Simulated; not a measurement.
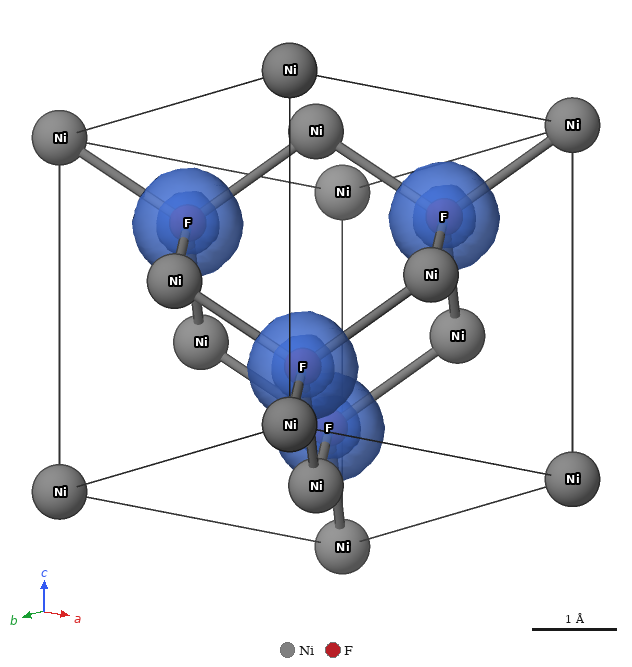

Figure. NiF. Isosurface of the ELF at 0.75 (blue), seen at an oblique angle. Only the valence region is drawn (cores and ρ < 0.01 e/Å³ removed). Sticks mark near contacts.

Space group F-43m; a generated structure, not necessarily the stable one; computed pressure about 20 GPa in this cell; spin-polarised.

The calculation used an electronic-structure code, Kohn-Sham DFT of a periodic cell, LDA, built-in PAW.

Core electrons are frozen (PAW), and the valence fields are smoothed inside the atomic spheres.

What do the ELF domains correspond to?

The ELF exceeds this value in four regions wrapped around F (the valence shell of each), counted in one cell of 8 atoms. Regions shared between cells count once. Profiles from the grid: Ni–F (1.90 Å): the ELF peaks at about 0.80 in the valence shell of F, 0.5 Å from its nucleus, and is about 0.10 at the midpoint (no shared electron pair shows on this line).

Cost: the LDA cell relaxation behind this (2 atoms in its input) needed 11 s of wall time on 2 threads of Arm Neoverse V2, with a peak memory of 0.29 GiB. The host was shared with other jobs. The program was a development build.
